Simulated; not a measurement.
## CH5BClN: molecular dynamics (part 1 of 3)

The run: molecular dynamics of CH5BClN. Method and program: RKS r2SCAN-D4/cc-pVDZ.

It belongs to a series of runs on one base structure; here: dynamics from the highest image of the converged band. Figures and captions count atoms from 1; the log counts them from 0 in places.

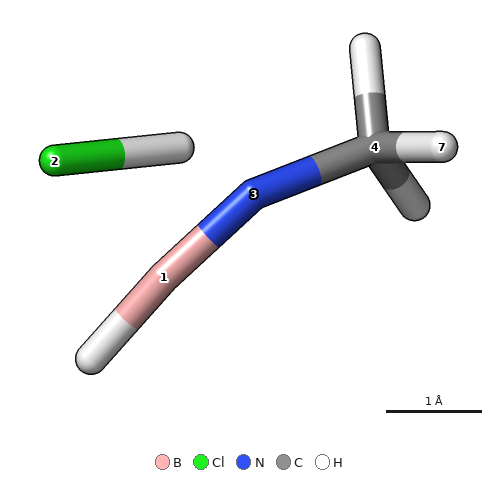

The structure as given in the input (stick view, seen at a tilt; atoms are numbered from 1 in the order of the input). Bond lengths as drawn: B–H 1.18 Å, B–N 1.29 Å, Cl–H 1.53 Å, C–H 1.10 Å and C–N 1.44 Å.

Input file
```yaml
crystal:
  periodic: [false, false, false]
  atoms:
    - { symbol: B, position_ang: [-1.037494, -0.693867, 0.618064] }
    - { symbol: Cl, position_ang: [-2.567132, 0.735926, -0.854394] }
    - { symbol: "N", position_ang: [-0.066411, -0.054791, 0.05149] }
    - { symbol: C, position_ang: [1.349126, 0.148533, -0.070832] }
    - { symbol: H, position_ang: [-1.063746, 0.587047, -0.627651] }
    - { symbol: H, position_ang: [-1.802472, -1.358609, 1.221639] }
    - { symbol: H, position_ang: [1.598645, 1.200193, 0.140355] }
    - { symbol: H, position_ang: [1.67416, -0.071565, -1.099918] }
    - { symbol: H, position_ang: [1.915224, -0.492869, 0.621246] }
basis:
  gaussian: { orbitals: cc-pVDZ }
hamiltonian:
  xc: r2scan
  dispersion: d4
md:
  timestep: 0.5
  n_steps: 200
  ensemble: nve
  temperature: 300.0
  initial_velocities: maxwell_boltzmann
  seed: 4102
```

Machine: 2 threads of Intel Xeon (Sapphire Rapids), 16 GiB of memory available, shared host.

Command:
```bash
dft run input.yaml --threads 2 --pin off --max-ram 3072MiB --backend cpu --events-out ev --progress --plain --runs-dir out
```

The program's output
```
Engine: dft, x86_64-unknown-linux-gnu
Functional definition: r2SCAN
  parameter k0 = 0.174
  parameter k1 = 0.065
  parameter a1 = 4.9479
  exchange = r2scan_x(k0 = k0, k1 = k1, a1 = a1)
  correlation = r2scan_c
1086 factors; their error is unknown
mean field evaluation 1: about -15798.2343 eV, gradient 5.3e1 eV
mean field evaluation 2: about -15775.5372 eV, gradient 1.1e2 eV
mean field evaluation 4: about -15804.3557 eV, gradient 4.3e0 eV
mean field evaluation 8: about -15804.3989 eV, gradient 1.5e-1 eV
mean field evaluation 16: about -15804.3494 eV, gradient 1.1e-4 eV
mean field -15804.34938632 eV, -580.7991273743 hartree, gradient 9.3e-6 eV, S^2 0.000000; 0 other end points of the search recorded, 0 dependent functions left out
the calculation of the forces begins
reference -15804.34939558 eV, -580.7991277149 hartree; 20, 20 occupied and 65, 65 virtual orbitals, 1086 factors
md step     0: t =     0.00 fs  T =   300.0 K  F+E_penalty+E_count = -15804.38840539 eV  E_kin = 0.271446 eV  conserved = -15804.11695939 eV  (30 SCF iters)
these checks for a lower state are left out or cut short: starts, cluster_reference, orbital_swaps, neighbouring_geometries, increment
1086 factors; their error is unknown
mean field -15804.34342136 eV, -580.7989081661 hartree, gradient 1.4e-5 eV, S^2 0.000000; 0 other end points of the search recorded, 0 dependent functions left out
the calculation of the forces begins
reference -15804.34343065 eV, -580.7989085075 hartree; 20, 20 occupied and 65, 65 virtual orbitals, 1086 factors
md step     1: t =     0.50 fs  T =   293.6 K  F+E_penalty+E_count = -15804.38247015 eV  E_kin = 0.265646 eV  conserved = -15804.11682452 eV  (32 SCF iters)
[... from here on the SCF iterations and repeated set-up lines of each step are left out, up to the last step ...]
md step     2: t =     1.00 fs  T =   276.2 K  F+E_penalty+E_count = -15804.36651068 eV  E_kin = 0.249941 eV  conserved = -15804.11656971 eV  (32 SCF iters)
md step     3: t =     1.50 fs  T =   252.1 K  F+E_penalty+E_count = -15804.34438275 eV  E_kin = 0.228107 eV  conserved = -15804.11627569 eV  (33 SCF iters)
md step     4: t =     2.00 fs  T =   226.2 K  F+E_penalty+E_count = -15804.32064035 eV  E_kin = 0.204628 eV  conserved = -15804.11601211 eV  (32 SCF iters)
md step     5: t =     2.50 fs  T =   202.9 K  F+E_penalty+E_count = -15804.29942422 eV  E_kin = 0.183597 eV  conserved = -15804.11582711 eV  (32 SCF iters)
md step     6: t =     3.00 fs  T =   185.6 K  F+E_penalty+E_count = -15804.28366572 eV  E_kin = 0.167918 eV  conserved = -15804.11574743 eV  (33 SCF iters)
md step     7: t =     3.50 fs  T =   175.6 K  F+E_penalty+E_count = -15804.27463642 eV  E_kin = 0.158856 eV  conserved = -15804.11577999 eV  (33 SCF iters)
md step     8: t =     4.00 fs  T =   172.3 K  F+E_penalty+E_count = -15804.27182903 eV  E_kin = 0.155916 eV  conserved = -15804.11591349 eV  (32 SCF iters)
md step     9: t =     4.50 fs  T =   173.5 K  F+E_penalty+E_count = -15804.27314826 eV  E_kin = 0.157029 eV  conserved = -15804.11611881 eV  (33 SCF iters)
md step    10: t =     5.00 fs  T =   175.8 K  F+E_penalty+E_count = -15804.27540301 eV  E_kin = 0.159056 eV  conserved = -15804.11634717 eV  (32 SCF iters)
md step    11: t =     5.50 fs  T =   175.3 K  F+E_penalty+E_count = -15804.27510626 eV  E_kin = 0.158574 eV  conserved = -15804.11653227 eV  (32 SCF iters)
md step    12: t =     6.00 fs  T =   169.0 K  F+E_penalty+E_count = -15804.26954241 eV  E_kin = 0.152944 eV  conserved = -15804.11659862 eV  (33 SCF iters)
md step    13: t =     6.50 fs  T =   156.3 K  F+E_penalty+E_count = -15804.25792830 eV  E_kin = 0.141439 eV  conserved = -15804.11648881 eV  (33 SCF iters)
md step    14: t =     7.00 fs  T =   139.3 K  F+E_penalty+E_count = -15804.24224082 eV  E_kin = 0.126037 eV  conserved = -15804.11620378 eV  (33 SCF iters)
md step    15: t =     7.50 fs  T =   123.0 K  F+E_penalty+E_count = -15804.22710846 eV  E_kin = 0.111274 eV  conserved = -15804.11583461 eV  (33 SCF iters)
md step    16: t =     8.00 fs  T =   113.6 K  F+E_penalty+E_count = -15804.21834137 eV  E_kin = 0.102796 eV  conserved = -15804.11554546 eV  (33 SCF iters)
md step    17: t =     8.50 fs  T =   116.0 K  F+E_penalty+E_count = -15804.22041800 eV  E_kin = 0.104928 eV  conserved = -15804.11549024 eV  (32 SCF iters)
md step    18: t =     9.00 fs  T =   130.9 K  F+E_penalty+E_count = -15804.23418313 eV  E_kin = 0.118471 eV  conserved = -15804.11571204 eV  (31 SCF iters)
md step    19: t =     9.50 fs  T =   154.8 K  F+E_penalty+E_count = -15804.25621340 eV  E_kin = 0.140102 eV  conserved = -15804.11611184 eV  (32 SCF iters)
md step    20: t =    10.00 fs  T =   181.0 K  F+E_penalty+E_count = -15804.28029261 eV  E_kin = 0.163775 eV  conserved = -15804.11651718 eV  (33 SCF iters)
md step    21: t =    10.50 fs  T =   202.5 K  F+E_penalty+E_count = -15804.30002005 eV  E_kin = 0.183236 eV  conserved = -15804.11678394 eV  (33 SCF iters)
md step    22: t =    11.00 fs  T =   214.6 K  F+E_penalty+E_count = -15804.31105109 eV  E_kin = 0.194197 eV  conserved = -15804.11685418 eV  (32 SCF iters)
md step    23: t =    11.50 fs  T =   215.9 K  F+E_penalty+E_count = -15804.31207791 eV  E_kin = 0.195329 eV  conserved = -15804.11674899 eV  (33 SCF iters)
md step    24: t =    12.00 fs  T =   207.8 K  F+E_penalty+E_count = -15804.30458840 eV  E_kin = 0.188057 eV  conserved = -15804.11653119 eV  (33 SCF iters)
md step    25: t =    12.50 fs  T =   194.1 K  F+E_penalty+E_count = -15804.29193177 eV  E_kin = 0.175661 eV  conserved = -15804.11627068 eV  (33 SCF iters)
md step    26: t =    13.00 fs  T =   179.3 K  F+E_penalty+E_count = -15804.27821708 eV  E_kin = 0.162190 eV  conserved = -15804.11602734 eV  (33 SCF iters)
md step    27: t =    13.50 fs  T =   167.4 K  F+E_penalty+E_count = -15804.26733853 eV  E_kin = 0.151493 eV  conserved = -15804.11584584 eV  (32 SCF iters)
md step    28: t =    14.00 fs  T =   161.9 K  F+E_penalty+E_count = -15804.26222810 eV  E_kin = 0.146472 eV  conserved = -15804.11575617 eV  (32 SCF iters)
md step    29: t =    14.50 fs  T =   164.2 K  F+E_penalty+E_count = -15804.26435096 eV  E_kin = 0.148577 eV  conserved = -15804.11577432 eV  (33 SCF iters)
md step    30: t =    15.00 fs  T =   174.1 K  F+E_penalty+E_count = -15804.27345271 eV  E_kin = 0.157554 eV  conserved = -15804.11589873 eV  (33 SCF iters)
md step    31: t =    15.50 fs  T =   189.5 K  F+E_penalty+E_count = -15804.28759838 eV  E_kin = 0.171491 eV  conserved = -15804.11610777 eV  (32 SCF iters)
md step    32: t =    16.00 fs  T =   206.9 K  F+E_penalty+E_count = -15804.30355304 eV  E_kin = 0.187198 eV  conserved = -15804.11635519 eV  (32 SCF iters)
md step    33: t =    16.50 fs  T =   222.1 K  F+E_penalty+E_count = -15804.31755389 eV  E_kin = 0.200984 eV  conserved = -15804.11657006 eV  (33 SCF iters)
md step    34: t =    17.00 fs  T =   231.8 K  F+E_penalty+E_count = -15804.32644698 eV  E_kin = 0.209778 eV  conserved = -15804.11666855 eV  (32 SCF iters)
md step    35: t =    17.50 fs  T =   234.7 K  F+E_penalty+E_count = -15804.32897427 eV  E_kin = 0.212389 eV  conserved = -15804.11658568 eV  (33 SCF iters)
md step    36: t =    18.00 fs  T =   232.5 K  F+E_penalty+E_count = -15804.32670976 eV  E_kin = 0.210388 eV  conserved = -15804.11632131 eV  (33 SCF iters)
md step    37: t =    18.50 fs  T =   229.9 K  F+E_penalty+E_count = -15804.32396495 eV  E_kin = 0.207993 eV  conserved = -15804.11597183 eV  (32 SCF iters)
md step    38: t =    19.00 fs  T =   232.7 K  F+E_penalty+E_count = -15804.32624253 eV  E_kin = 0.210537 eV  conserved = -15804.11570591 eV  (29 SCF iters)
md step    39: t =    19.50 fs  T =   245.3 K  F+E_penalty+E_count = -15804.33766312 eV  E_kin = 0.221991 eV  conserved = -15804.11567193 eV  (32 SCF iters)
md step    40: t =    20.00 fs  T =   268.4 K  F+E_penalty+E_count = -15804.35874202 eV  E_kin = 0.242842 eV  conserved = -15804.11589956 eV  (31 SCF iters)
md step    41: t =    20.50 fs  T =   298.0 K  F+E_penalty+E_count = -15804.38594267 eV  E_kin = 0.269661 eV  conserved = -15804.11628158 eV  (31 SCF iters)
md step    42: t =    21.00 fs  T =   327.8 K  F+E_penalty+E_count = -15804.41326962 eV  E_kin = 0.296619 eV  conserved = -15804.11665086 eV  (31 SCF iters)
md step    43: t =    21.50 fs  T =   351.4 K  F+E_penalty+E_count = -15804.43479956 eV  E_kin = 0.317921 eV  conserved = -15804.11687872 eV  (32 SCF iters)
md step    44: t =    22.00 fs  T =   364.5 K  F+E_penalty+E_count = -15804.44670469 eV  E_kin = 0.329785 eV  conserved = -15804.11692018 eV  (32 SCF iters)
md step    45: t =    22.50 fs  T =   366.1 K  F+E_penalty+E_count = -15804.44804347 eV  E_kin = 0.331244 eV  conserved = -15804.11679990 eV  (31 SCF iters)
md step    46: t =    23.00 fs  T =   358.0 K  F+E_penalty+E_count = -15804.44046529 eV  E_kin = 0.323891 eV  conserved = -15804.11657476 eV  (32 SCF iters)
md step    47: t =    23.50 fs  T =   343.8 K  F+E_penalty+E_count = -15804.42735550 eV  E_kin = 0.311048 eV  conserved = -15804.11630717 eV  (31 SCF iters)
md step    48: t =    24.00 fs  T =   328.0 K  F+E_penalty+E_count = -15804.41285384 eV  E_kin = 0.296803 eV  conserved = -15804.11605111 eV  (32 SCF iters)
md step    49: t =    24.50 fs  T =   315.1 K  F+E_penalty+E_count = -15804.40096764 eV  E_kin = 0.285116 eV  conserved = -15804.11585146 eV  (32 SCF iters)
md step    50: t =    25.00 fs  T =   308.4 K  F+E_penalty+E_count = -15804.39483293 eV  E_kin = 0.279090 eV  conserved = -15804.11574311 eV  (31 SCF iters)
md step    51: t =    25.50 fs  T =   309.9 K  F+E_penalty+E_count = -15804.39614324 eV  E_kin = 0.280394 eV  conserved = -15804.11574902 eV  (29 SCF iters)
md step    52: t =    26.00 fs  T =   319.3 K  F+E_penalty+E_count = -15804.40479048 eV  E_kin = 0.288916 eV  conserved = -15804.11587430 eV  (31 SCF iters)
md step    53: t =    26.50 fs  T =   334.6 K  F+E_penalty+E_count = -15804.41880990 eV  E_kin = 0.302711 eV  conserved = -15804.11609869 eV  (31 SCF iters)
md step    54: t =    27.00 fs  T =   351.9 K  F+E_penalty+E_count = -15804.43473744 eV  E_kin = 0.318366 eV  conserved = -15804.11637149 eV  (30 SCF iters)
md step    55: t =    27.50 fs  T =   366.7 K  F+E_penalty+E_count = -15804.44844537 eV  E_kin = 0.331832 eV  conserved = -15804.11661386 eV  (30 SCF iters)
md step    56: t =    28.00 fs  T =   375.4 K  F+E_penalty+E_count = -15804.45638895 eV  E_kin = 0.339652 eV  conserved = -15804.11673697 eV  (30 SCF iters)
md step    57: t =    28.50 fs  T =   376.1 K  F+E_penalty+E_count = -15804.45696428 eV  E_kin = 0.340287 eV  conserved = -15804.11667766 eV  (29 SCF iters)
md step    58: t =    29.00 fs  T =   370.2 K  F+E_penalty+E_count = -15804.45141962 eV  E_kin = 0.334977 eV  conserved = -15804.11644258 eV  (30 SCF iters)
md step    59: t =    29.50 fs  T =   362.0 K  F+E_penalty+E_count = -15804.44367624 eV  E_kin = 0.327548 eV  conserved = -15804.11612856 eV  (31 SCF iters)
md step    60: t =    30.00 fs  T =   356.9 K  F+E_penalty+E_count = -15804.43879849 eV  E_kin = 0.322913 eV  conserved = -15804.11588577 eV  (30 SCF iters)
md step    61: t =    30.50 fs  T =   359.1 K  F+E_penalty+E_count = -15804.44071535 eV  E_kin = 0.324889 eV  conserved = -15804.11582627 eV  (32 SCF iters)
md step    62: t =    31.00 fs  T =   369.8 K  F+E_penalty+E_count = -15804.45052038 eV  E_kin = 0.334567 eV  conserved = -15804.11595333 eV  (33 SCF iters)
md step    63: t =    31.50 fs  T =   387.1 K  F+E_penalty+E_count = -15804.46638539 eV  E_kin = 0.350213 eV  conserved = -15804.11617197 eV  (32 SCF iters)
md step    64: t =    32.00 fs  T =   407.3 K  F+E_penalty+E_count = -15804.48494162 eV  E_kin = 0.368572 eV  conserved = -15804.11636933 eV  (32 SCF iters)
md step    65: t =    32.50 fs  T =   427.2 K  F+E_penalty+E_count = -15804.50298636 eV  E_kin = 0.386500 eV  conserved = -15804.11648621 eV  (33 SCF iters)
md step    66: t =    33.00 fs  T =   444.2 K  F+E_penalty+E_count = -15804.51846022 eV  E_kin = 0.401935 eV  conserved = -15804.11652567 eV  (32 SCF iters)
md step    67: t =    33.50 fs  T =   457.5 K  F+E_penalty+E_count = -15804.53050739 eV  E_kin = 0.413991 eV  conserved = -15804.11651688 eV  (33 SCF iters)
md step    68: t =    34.00 fs  T =   467.1 K  F+E_penalty+E_count = -15804.53910357 eV  E_kin = 0.422624 eV  conserved = -15804.11647972 eV  (31 SCF iters)
md step    69: t =    34.50 fs  T =   473.4 K  F+E_penalty+E_count = -15804.54476123 eV  E_kin = 0.428345 eV  conserved = -15804.11641651 eV  (33 SCF iters)
md step    70: t =    35.00 fs  T =   477.6 K  F+E_penalty+E_count = -15804.54845483 eV  E_kin = 0.432129 eV  conserved = -15804.11632575 eV  (33 SCF iters)
md step    71: t =    35.50 fs  T =   481.2 K  F+E_penalty+E_count = -15804.55159580 eV  E_kin = 0.435378 eV  conserved = -15804.11621741 eV  (32 SCF iters)
md step    72: t =    36.00 fs  T =   486.0 K  F+E_penalty+E_count = -15804.55584112 eV  E_kin = 0.439722 eV  conserved = -15804.11611899 eV  (31 SCF iters)
md step    73: t =    36.50 fs  T =   493.6 K  F+E_penalty+E_count = -15804.56266042 eV  E_kin = 0.446593 eV  conserved = -15804.11606754 eV  (33 SCF iters)
md step    74: t =    37.00 fs  T =   504.7 K  F+E_penalty+E_count = -15804.57277952 eV  E_kin = 0.456686 eV  conserved = -15804.11609330 eV  (32 SCF iters)
md step    75: t =    37.50 fs  T =   518.9 K  F+E_penalty+E_count = -15804.58574167 eV  E_kin = 0.469539 eV  conserved = -15804.11620254 eV  (31 SCF iters)
md step    76: t =    38.00 fs  T =   534.3 K  F+E_penalty+E_count = -15804.59985060 eV  E_kin = 0.483486 eV  conserved = -15804.11636462 eV  (28 SCF iters)
md step    77: t =    38.50 fs  T =   548.4 K  F+E_penalty+E_count = -15804.61267847 eV  E_kin = 0.496166 eV  conserved = -15804.11651209 eV  (32 SCF iters)
md step    78: t =    39.00 fs  T =   558.7 K  F+E_penalty+E_count = -15804.62211272 eV  E_kin = 0.505550 eV  conserved = -15804.11656229 eV  (31 SCF iters)
md step    79: t =    39.50 fs  T =   564.9 K  F+E_penalty+E_count = -15804.62759519 eV  E_kin = 0.511135 eV  conserved = -15804.11645972 eV  (31 SCF iters)
md step    80: t =    40.00 fs  T =   568.8 K  F+E_penalty+E_count = -15804.63090344 eV  E_kin = 0.514681 eV  conserved = -15804.11622286 eV  (30 SCF iters)
md step    81: t =    40.50 fs  T =   574.5 K  F+E_penalty+E_count = -15804.63579800 eV  E_kin = 0.519839 eV  conserved = -15804.11595919 eV  (31 SCF iters)
md step    82: t =    41.00 fs  T =   586.4 K  F+E_penalty+E_count = -15804.64636151 eV  E_kin = 0.530544 eV  conserved = -15804.11581754 eV  (31 SCF iters)
md step    83: t =    41.50 fs  T =   606.6 K  F+E_penalty+E_count = -15804.66476444 eV  E_kin = 0.548869 eV  conserved = -15804.11589580 eV  (32 SCF iters)
md step    84: t =    42.00 fs  T =   634.0 K  F+E_penalty+E_count = -15804.68980981 eV  E_kin = 0.573635 eV  conserved = -15804.11617511 eV  (32 SCF iters)
md step    85: t =    42.50 fs  T =   663.9 K  F+E_penalty+E_count = -15804.71721555 eV  E_kin = 0.600681 eV  conserved = -15804.11653417 eV  (29 SCF iters)
md step    86: t =    43.00 fs  T =   690.3 K  F+E_penalty+E_count = -15804.74142948 eV  E_kin = 0.624603 eV  conserved = -15804.11682643 eV  (30 SCF iters)
md step    87: t =    43.50 fs  T =   708.3 K  F+E_penalty+E_count = -15804.75786934 eV  E_kin = 0.640919 eV  conserved = -15804.11695071 eV  (29 SCF iters)
md step    88: t =    44.00 fs  T =   715.8 K  F+E_penalty+E_count = -15804.76451658 eV  E_kin = 0.647638 eV  conserved = -15804.11687855 eV  (30 SCF iters)
```

Timing: the r2SCAN-D4/cc-pVDZ dynamics run behind this (9 atoms in its input) needed 5 min of wall time on 2 threads of Intel Xeon Platinum 8488C (Sapphire Rapids). The machine was shared with other jobs. The program was a development build.
